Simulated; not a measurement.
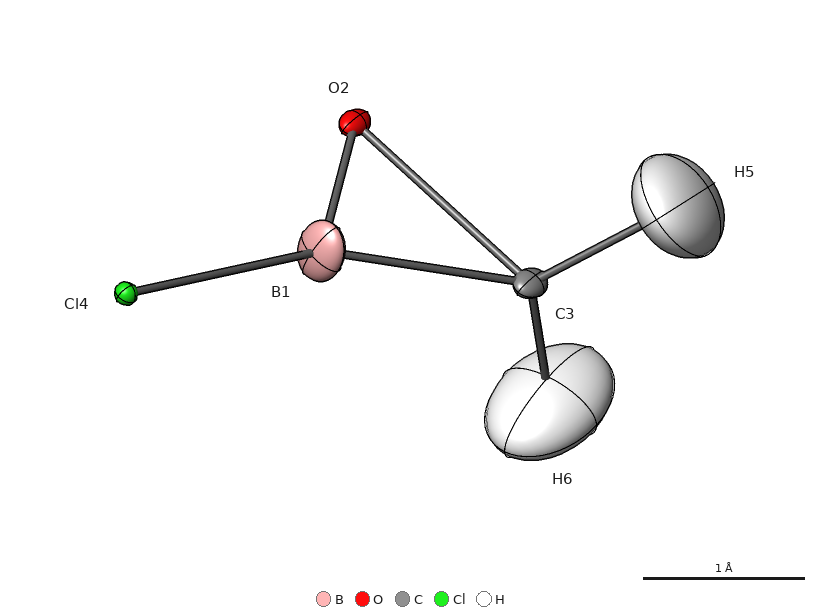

Displacement ellipsoids at the 50 % level, enlarged 2 times, from the internal vibrations of the free molecule (harmonic, no overall translation or rotation; no half-axis is drawn under 0.075 Å). Vibrations computed with RKS PBE0-D4/def2-TZVP. Temperature: 298 K.

List U_eq and the three principal root-mean-square amplitudes for each kind of atom.

```json
{"atom": "B1", "U_eq (Å²)": "0.0030", "rms amplitudes (Å)": "0.032, 0.057, 0.070"}
{"atom": "O2", "U_eq (Å²)": "0.00098", "rms amplitudes (Å)": "0.012, 0.028, 0.045"}
{"atom": "C3", "U_eq (Å²)": "0.0013", "rms amplitudes (Å)": "0.021, 0.033, 0.049"}
{"atom": "Cl4", "U_eq (Å²)": "0.00029", "rms amplitudes (Å)": "0.011, 0.015, 0.023"}
{"atom": "H5, H6", "U_eq (Å²)": "0.0146", "rms amplitudes (Å)": "0.075, 0.114, 0.159"}
```

Cost: the PBE0-D4/def2-TZVP vibrational analysis behind this (6 atoms in its input) took 49 s on 2 threads of Arm Neoverse V2. The host was shared with other jobs. The program was a development build.
